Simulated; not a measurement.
# C2H3O2 (ac): levels of theory

The task, for C2H3O2 (ac): compare levels of theory; the runs are relaxing the atoms and single point.

Computed with an electronic-structure code (DFT PBE0, Gaussian basis def2-TZVPD, and further levels as typed in the inputs, unless a step's input says otherwise).

## 1. Starting point

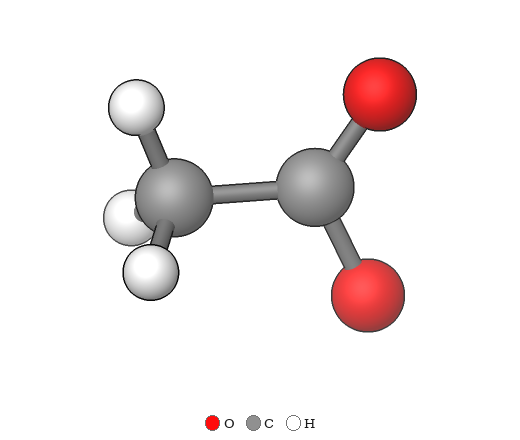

Start, viewed from a chosen angle; oxygen red, carbon grey, hydrogen white.

Coordinates:

```xyz
7

O     1.3485   -0.5029    0.4552
C     0.4503    0.3341   -0.0960
C    -0.9401   -0.2067   -0.0420
O     0.7959    1.4022   -0.5705
H    -0.9940   -1.1460   -0.5979
H    -1.2388   -0.3577    0.9982
H    -1.6253    0.5112   -0.5017
```

## 2. Relaxing the atoms: C2H3O2 (ac)

File input.yaml:

```yaml
crystal:
  periodic: [false, false, false]
  atoms:
    - { symbol: O, position_ang: [1.34846, -0.50292, 0.45518] }
    - { symbol: C, position_ang: [0.45034, 0.33413, -0.09597] }
    - { symbol: C, position_ang: [-0.94005, -0.2067, -0.04205] }
    - { symbol: O, position_ang: [0.7959, 1.40218, -0.57054] }
    - { symbol: H, position_ang: [-0.99405, -1.14595, -0.59794] }
    - { symbol: H, position_ang: [-1.23878, -0.35765, 0.99819] }
    - { symbol: H, position_ang: [-1.62531, 0.51116, -0.50166] }
magnetization:
  spin_polarized: true
  initial_magnetization: 1
basis:
  gaussian: { orbitals: def2-TZVPD }
hamiltonian:
  xc: pbe0
relax:
  f_tol: 0.004
  max_steps: 80
output:
  orbitals: {}
```

On the command line:

```console
$ dft run input.yaml --threads 8 --pin off --max-ram 24576MiB --backend cpu --events-out ev --progress --plain --runs-dir out
```

Log, shortened:

```text
Warning: RAYON_NUM_THREADS=8 ignored (pool sized by the plan → 8); use --threads N
[...]
Functional definition: PBE0
[...]
869 factors; their error is unknown
[...]
mean field -6210.94261723 eV, -228.2479312551 hartree, gradient 2.7e-6 eV, S^2 0.754895; 4 other end points of the search recorded, 0 dependent functions left out
[...]
reference -6210.94265617 eV, -228.2479326861 hartree; 16, 15 occupied and 165, 166 virtual orbitals, 869 factors
relax step   1: F+E_penalty+E_count = -6210.94261723 eV  Δ(F+E_penalty+E_count) = +0.000e0 eV  max|allowed force component| = 1.235e0 eV/Å  Δτ_max = 0.0000 Å  (134 SCF iters, accepted)
[...]
relax step   3: F+E_penalty+E_count = -6211.04441825 eV  Δ(F+E_penalty+E_count) = -5.136e-2 eV  max|allowed force component| = 1.493e0 eV/Å  Δτ_max = 0.0476 Å  (68 SCF iters, accepted)
[...]
relax step   5: F+E_penalty+E_count = -6211.10304812 eV  Δ(F+E_penalty+E_count) = -2.895e-2 eV  max|allowed force component| = 8.360e-1 eV/Å  Δτ_max = 0.0272 Å  (54 SCF iters, accepted)
[...]
relax step   7: F+E_penalty+E_count = -6211.11645393 eV  Δ(F+E_penalty+E_count) = -4.377e-3 eV  max|allowed force component| = 7.420e-2 eV/Å  Δτ_max = 0.0170 Å  (52 SCF iters, accepted)
[...]
relax step   9: F+E_penalty+E_count = -6211.11661913 eV  Δ(F+E_penalty+E_count) = -2.594e-5 eV  max|allowed force component| = 1.498e-2 eV/Å  Δτ_max = 0.0013 Å  (52 SCF iters, accepted)
[...]
relax step  10: F+E_penalty+E_count = -6211.11662692 eV  Δ(F+E_penalty+E_count) = -7.790e-6 eV  max|allowed force component| = 3.639e-3 eV/Å  Δτ_max = 0.0009 Å  (51 SCF iters, accepted)
869 factors; their error is unknown
[...]
mean field -6211.11662692 eV, -228.2543259931 hartree, gradient 2.5e-5 eV, S^2 0.758158; 5 other end points of the search recorded, 0 dependent functions left out
[...]
reference -6211.11666550 eV, -228.2543274111 hartree; 16, 15 occupied and 165, 166 virtual orbitals, 869 factors
Total energy: -6211.11666550 eV, -228.2543274111 hartree
Atom 0 at     1.408017    -0.383020     0.404942 Å, force     0.002541    -0.000983    -0.000525 eV/Å
Atom 1 at     0.443696     0.263798    -0.062456 Å, force    -0.002747     0.001763     0.003652 eV/Å
Atom 2 at    -0.962935    -0.204498    -0.046659 Å, force     0.000171    -0.002915     0.000299 eV/Å
Atom 3 at     0.826208     1.353015    -0.541303 Å, force     0.001145     0.000676    -0.001510 eV/Å
Atom 4 at    -1.032350    -1.152861    -0.583068 Å, force    -0.001143     0.000155    -0.000679 eV/Å
Atom 5 at    -1.272992    -0.377820     0.985729 Å, force     0.000408     0.000824    -0.000612 eV/Å
Atom 6 at    -1.613136     0.535637    -0.511976 Å, force    -0.000376     0.000480    -0.000625 eV/Å
Dipole moment:    -0.657082    -0.223740     0.009651 e Å
```

Run time: 4.3 min. Hardware: 8 threads of Intel Xeon at 2.50GHz (Skylake/Cascade Lake), shared host; peak memory 0.57 GiB.

Relaxation path:

| step | energy from step 1 (eV) | largest force component (eV/Å) |
| --- | --- | --- |
| 1 | 0.0000 | 1.2352 |
| 2 | -0.0504 | 0.8257 |
| 3 | -0.1018 | 1.4930 |
| 4 | -0.1315 | 1.5282 |
| 5 | -0.1604 | 0.8360 |
| 6 | -0.1695 | 0.2011 |
| 7 | -0.1738 | 0.0742 |
| 8 | -0.1740 | 0.0389 |
| 9 | -0.1740 | 0.0150 |
| 10 | -0.1740 | 0.0036 |

Step 1 is the start.

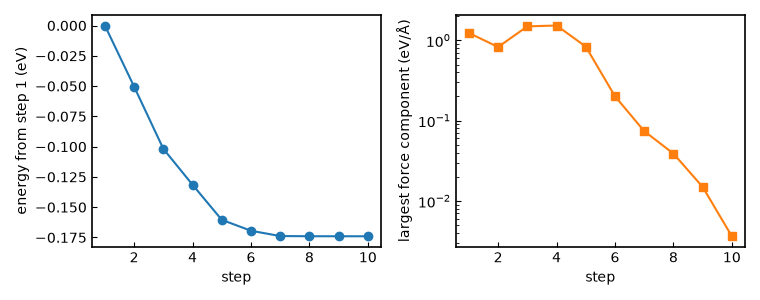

Energy and largest force along the relaxation.

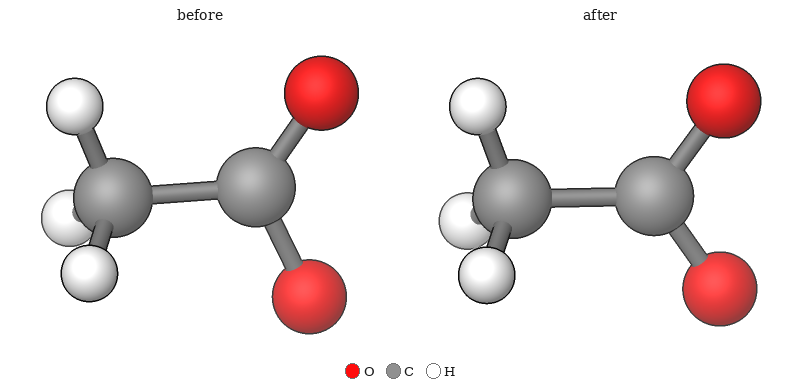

Before and after, at one scale.

Before: Bond lengths: O1–C2 1.346 Å, C2–C3 1.493 Å, C2–O4 1.219 Å, C3–H5 1.093 Å, C3–H6 1.093 Å, C3–H7 1.094 Å. Angles: O1–C2–C3 112.4°, O1–C2–O4 121.0°, C3–C2–O4 126.6°, C2–C3–H5 109.8°, C2–C3–H6 109.8°, C2–C3–H7 109.3°, H5–C3–H6 110.6°, H5–C3–H7 108.6°, H6–C3–H7 108.6°.

After: Bond lengths: O1–C2 1.252 Å, C2–C3 1.483 Å, C2–O4 1.250 Å, C3–H5 1.092 Å, C3–H6 1.092 Å, C3–H7 1.090 Å. Angles: O1–C2–C3 124.3°, O1–C2–O4 111.0°, C3–C2–O4 124.7°, C2–C3–H5 109.2°, C2–C3–H6 109.2°, C2–C3–H7 110.3°, H5–C3–H6 108.0°, H5–C3–H7 110.0°, H6–C3–H7 110.0°.

## 3. Single point: MP2 on Hartree-Fock, Gaussian basis aug-cc-pVDZ

It takes the final geometry of step 2.

File input.yaml:

```yaml
crystal:
  periodic: [false, false, false]
  atoms:
    - { symbol: O, position_ang: [1.40801744, -0.3830201, 0.40494218] }
    - { symbol: C, position_ang: [0.44369622, 0.2637979, -0.06245566] }
    - { symbol: C, position_ang: [-0.96293486, -0.20449798, -0.04665886] }
    - { symbol: O, position_ang: [0.82620827, 1.35301459, -0.54130306] }
    - { symbol: H, position_ang: [-1.03234953, -1.15286119, -0.5830678] }
    - { symbol: H, position_ang: [-1.27299174, -0.37781982, 0.98572936] }
    - { symbol: H, position_ang: [-1.61313579, 0.5356366, -0.51197617] }
magnetization:
  spin_polarized: true
  initial_magnetization: 1
basis:
  gaussian: { orbitals: aug-cc-pVDZ }
correlation:
  method: mp2
scf:
  omitted_lower_state_checks: [cluster_reference]
```

On the command line:

```console
$ dft run input.yaml --threads 8 --pin off --max-ram 24576MiB --backend cpu --events-out ev --progress --plain --runs-dir out
```

Log, shortened:

```text
Warning: RAYON_NUM_THREADS=8 ignored (pool sized by the plan → 8); use --threads N
[...]
Functional definition: HF
[...]
1167 factors; integrals over basis functions are off by at most 5.9e-4 eV
[...]
mean field -6182.35830979 eV, -227.1974773319 hartree, gradient 2.9e-6 eV, S^2 0.761458; 5 other end points of the search recorded, 0 dependent functions left out
4 core orbitals not correlated: weight in the atoms' cores, before any rotation towards them, 1.000 or more for the frozen orbitals, at most 0.000 for the correlated occupied ones
reference -6182.35830979 eV, -227.1974773319 hartree; 12, 11 occupied and 103, 104 virtual orbitals, 1167 factors
second order -16.99795617 eV of doubles, -0.00000000 eV of singles
Total energy: -6199.35626597 eV, -227.8221406997 hartree
Checks for a lower state left out: cluster_reference
```

Wall time 50 s (8 threads of Intel Xeon at 2.50GHz (Skylake/Cascade Lake), shared host); peak memory 0.26 GiB.

## 4. Single point: MP2 on Hartree-Fock, Gaussian basis aug-cc-pVTZ

It takes the final geometry of step 2.

Edit input.yaml of step 3 so:

```diff
@@ -14,3 +14,3 @@
 basis:
-  gaussian: { orbitals: aug-cc-pVDZ }
+  gaussian: { orbitals: aug-cc-pVTZ }
 correlation:
```

On the command line:

```console
$ dft run input.yaml --threads 8 --pin off --max-ram 24576MiB --backend cpu --events-out ev --progress --plain --runs-dir out
```

Log, shortened:

```text
Warning: RAYON_NUM_THREADS=8 ignored (pool sized by the plan → 8); use --threads N
[...]
[... 1 set-up line as earlier in the session ...]
[...]
1481 factors; integrals over basis functions are off by at most 1.0e-3 eV
[...]
mean field -6183.86012350 eV, -227.2526679676 hartree, gradient 2.4e-6 eV, S^2 0.761647; 7 other end points of the search recorded, 0 dependent functions left out
4 core orbitals not correlated: weight in the atoms' cores, before any rotation towards them, 1.000 or more for the frozen orbitals, at most 0.000 for the correlated occupied ones
reference -6183.86012350 eV, -227.2526679676 hartree; 12, 11 occupied and 237, 238 virtual orbitals, 1481 factors
second order -20.73045333 eV of doubles, -0.00000000 eV of singles
Total energy: -6204.59057683 eV, -228.0144980758 hartree
Checks for a lower state left out: cluster_reference
```

It took 2.7 min on 8 threads of Intel Xeon at 2.50GHz (Skylake/Cascade Lake), shared host; peak memory 0.74 GiB.

## 5. Single point: CCSD(T) on Hartree-Fock, Gaussian basis aug-cc-pVDZ

It takes the final geometry of step 2.

Edit input.yaml of step 4 so:

```diff
@@ -14,6 +14,8 @@
 basis:
-  gaussian: { orbitals: aug-cc-pVTZ }
+  gaussian: { orbitals: aug-cc-pVDZ }
 correlation:
-  method: mp2
+  method: ccsd_t
 scf:
   omitted_lower_state_checks: [cluster_reference]
+output:
+  orbitals: {}
```

On the command line:

```console
$ dft run input.yaml --threads 8 --pin off --max-ram 24576MiB --backend cpu --events-out ev --progress --plain --runs-dir out
```

Log, shortened:

```text
Warning: RAYON_NUM_THREADS=8 ignored (pool sized by the plan → 8); use --threads N
[...]
[... 1 set-up line as earlier in the session ...]
[...]
1167 factors; integrals over basis functions are off by at most 5.9e-4 eV
[...]
mean field -6182.35830979 eV, -227.1974773319 hartree, gradient 2.9e-6 eV, S^2 0.761458; 5 other end points of the search recorded, 0 dependent functions left out
4 core orbitals not correlated: weight in the atoms' cores, before any rotation towards them, 1.000 or more for the frozen orbitals, at most 0.000 for the correlated occupied ones
reference -6182.35830979 eV, -227.1974773319 hartree; 12, 11 occupied and 103, 104 virtual orbitals, 1167 factors
second order -16.99795617 eV of doubles, -0.00000000 eV of singles
cycle   1  -17.14390016 eV  change   -1.5e-1 eV  update   1.4e-1
[...]
cycle  16  -18.08560232 eV  change   -2.3e-7 eV  update   1.1e-5
[...]
perturbative correction -0.76228464 eV, -0.0280134439 hartree
Total energy: -6201.20619675 eV, -227.8901244022 hartree
Checks for a lower state left out: cluster_reference
```

Wall time 2.1 min (8 threads of Intel Xeon at 2.50GHz (Skylake/Cascade Lake), shared host); peak memory 1.5 GiB.

## 6. Single point: CCSD(T) on Hartree-Fock, Gaussian basis aug-cc-pVTZ

It takes the final geometry of step 2.

Edit input.yaml of step 5 so:

```diff
@@ -14,3 +14,3 @@
 basis:
-  gaussian: { orbitals: aug-cc-pVDZ }
+  gaussian: { orbitals: aug-cc-pVTZ }
 correlation:
@@ -19,3 +19 @@
   omitted_lower_state_checks: [cluster_reference]
-output:
-  orbitals: {}
```

On the command line:

```console
$ dft run input.yaml --threads 8 --pin off --max-ram 24576MiB --backend cpu --events-out ev --progress --plain --runs-dir out
```

Log, shortened:

```text
Warning: RAYON_NUM_THREADS=8 ignored (pool sized by the plan → 8); use --threads N
[...]
[... 1 set-up line as earlier in the session ...]
[...]
1481 factors; integrals over basis functions are off by at most 1.0e-3 eV
[...]
mean field -6183.86012350 eV, -227.2526679676 hartree, gradient 2.4e-6 eV, S^2 0.761647; 7 other end points of the search recorded, 0 dependent functions left out
4 core orbitals not correlated: weight in the atoms' cores, before any rotation towards them, 1.000 or more for the frozen orbitals, at most 0.000 for the correlated occupied ones
reference -6183.86012350 eV, -227.2526679676 hartree; 12, 11 occupied and 237, 238 virtual orbitals, 1481 factors
second order -20.73045333 eV of doubles, -0.00000000 eV of singles
cycle   1  -20.59755163 eV  change    1.3e-1 eV  update   1.4e-1
[...]
cycle  16  -21.55688314 eV  change    1.1e-5 eV  update   1.4e-5
[...]
perturbative correction -1.05769353 eV, -0.0388695203 hartree
Total energy: -6206.47470017 eV, -228.0837383315 hartree
Checks for a lower state left out: cluster_reference
```

Run time: 12 min. Hardware: 8 threads of Intel Xeon at 2.50GHz (Skylake/Cascade Lake), shared host; peak memory 15 GiB.

## 7. The runs side by side

| step | level | energy (eV) | charge | 2S+1 typed | ⟨S²⟩ | dipole (D) | time |
| --- | --- | --- | --- | --- | --- | --- | --- |
| 2 | PBE0, Gaussian basis def2-TZVPD | -6211.117 | 0 | 2 | 0.76 | 3.33 | 4.3 min |
| 3 | MP2 on Hartree-Fock, Gaussian basis aug-cc-pVDZ | -6199.356 | 0 | 2 | 0.76 | n/a | 50 s |
| 4 | MP2 on Hartree-Fock, Gaussian basis aug-cc-pVTZ | -6204.591 | 0 | 2 | 0.76 | n/a | 2.7 min |
| 5 | CCSD(T) on Hartree-Fock, Gaussian basis aug-cc-pVDZ | -6201.206 | 0 | 2 | 0.76 | n/a | 2.1 min |
| 6 | CCSD(T) on Hartree-Fock, Gaussian basis aug-cc-pVTZ | -6206.475 | 0 | 2 | 0.76 | n/a | 12 min |

Totals of different systems or levels have different zeros; only balanced differences at one level mean anything.

**Reading.** The rows set the runs side by side; convergence of the settings was not tested in this session.
